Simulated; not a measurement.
C₁₀H₁₂NiP₂

Input file:

```
crystal:
  periodic: [false, false, false]
  atoms:
    - {symbol: Ni, position_ang: [1.331756, 1.326389, -0.012224]}
    - {symbol: H, position_ang: [2.725862, 2.074484, 0.002355]}
    - {symbol: H, position_ang: [2.082864, 2.718243, -0.044171]}
    - {symbol: P, position_ang: [-0.709533, 1.791403, -0.102440]}
    - {symbol: C, position_ang: [-1.802318, 2.215119, 1.190779]}
    - {symbol: C, position_ang: [-3.173432, 2.430618, 1.015721]}
    - {symbol: C, position_ang: [-3.831286, 2.335348, -0.223193]}
    - {symbol: C, position_ang: [-3.151603, 2.016300, -1.412043]}
    - {symbol: C, position_ang: [-1.779607, 1.752359, -1.480903]}
    - {symbol: H, position_ang: [-1.370424, 2.309691, 2.199989]}
    - {symbol: H, position_ang: [-3.773742, 2.692389, 1.903710]}
    - {symbol: H, position_ang: [-4.915716, 2.517131, -0.263954]}
    - {symbol: H, position_ang: [-3.735296, 1.968911, -2.347152]}
    - {symbol: H, position_ang: [-1.330979, 1.500913, -2.455270]}
    - {symbol: P, position_ang: [1.790037, -0.716123, 0.084521]}
    - {symbol: C, position_ang: [1.949235, -1.870849, -1.214480]}
    - {symbol: C, position_ang: [2.187243, -3.235791, -1.020987]}
    - {symbol: C, position_ang: [2.321880, -3.838325, 0.242218]}
    - {symbol: C, position_ang: [2.238230, -3.103080, 1.437785]}
    - {symbol: C, position_ang: [2.007675, -1.724471, 1.492557]}
    - {symbol: H, position_ang: [1.850886, -1.485231, -2.241867]}
    - {symbol: H, position_ang: [2.273627, -3.877695, -1.914235]}
    - {symbol: H, position_ang: [2.499291, -4.922850, 0.297132]}
    - {symbol: H, position_ang: [2.362207, -3.645290, 2.390702]}
    - {symbol: H, position_ang: [1.953121, -1.229602, 2.475449]}
basis:
  gaussian: {orbitals: def2-TZVP, initial_orbitals: start.molden}
hamiltonian: {xc: pbe0, dispersion: d4}
scf: {omitted_lower_state_checks: [starts]}
output: {forces: true, orbitals: {seedname: orbitals}}
```

Command:

```sh
dft run in.yaml --threads 6 --pin off --events-out ev --progress --plain --max-ram 7833MiB
```

Geometry: PBE-D4/def2-SVP; not at a stationary point (largest force 1.1 eV/Å).

All numbers below come from an electronic-structure code, RKS PBE0-D4/def2-TZVP.

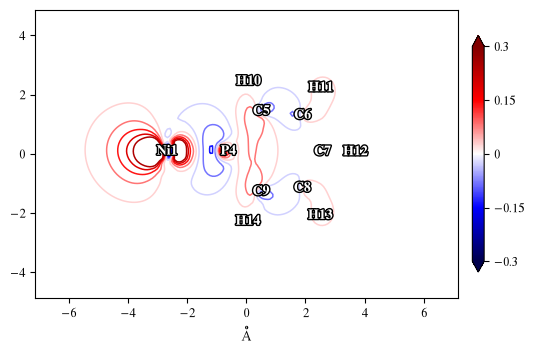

Figure 1. The HOMO−1 on the plane of atoms P4, C9 and H14 (values in Å⁻³ᐟ²; the overall sign is arbitrary).

What is the character of this orbital?

Answer. It lies mainly on Ni1 (about 35 %), P4 (about 10 %) and P15 (about 10 %). Its energy is −5.94 eV.

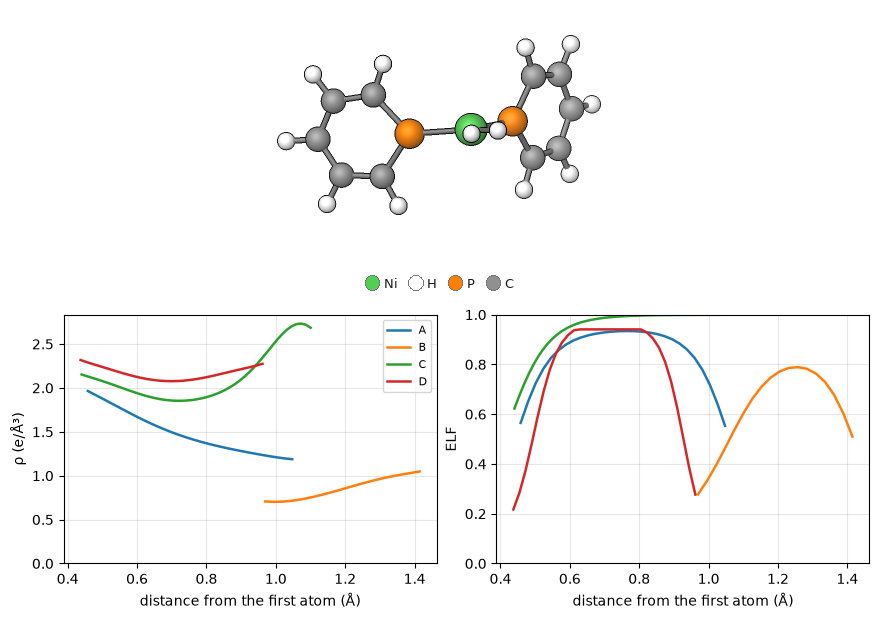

Figure 2. Total electron density and electron localisation function along straight lines between neighbouring atoms. The curves leave out the atomic cores. The structure is drawn too.

Which curve belongs to which contact (C–C, C–H, C–P and Ni–P)? The first atom named is at distance zero.

Answer. Curve A: C–P (1.75 Å): the density is about 1.3 e/Å³ at the midpoint; the ELF peaks at about 0.95 between the atoms (localised, covalent bonding). Curve B: Ni–P (2.10 Å): ρ at the midpoint is about 0.72 e/Å³; the ELF peaks at about 0.80 between the atoms. Curve C: C–H (1.10 Å): ρ is about 2 e/Å³ halfway; the ELF climbs to about 1 towards the hydrogen, as it does in any bond to H; a covalent bond by its length. Curve D: C–C (1.40 Å): ρ is about 2.1 e/Å³ halfway; the ELF peaks at about 0.95 between the atoms: a covalent bond.

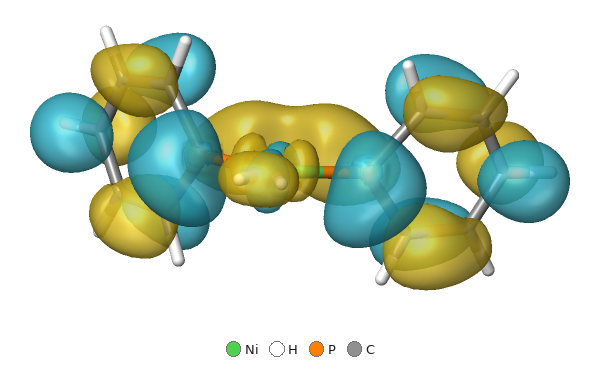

Figure 3. The LUMO at ±0.06 Å⁻³ᐟ² (yellow and cyan are the two phases), seen at a tilt.

What is the character of this orbital?

Answer. It lies mainly on P4 (about 15 %), Ni1 (about 15 %), P15 (about 15 %), C7 (about 10 %) and C18 (about 5 %). Its energy is −1.29 eV.

Timing: the PBE0-D4/def2-TZVP single point behind this (25 atoms in its input) took 41 s of wall time on 6 threads of Intel Xeon at 2.7 GHz. The host was shared, so the time is rough. The program was a development build.
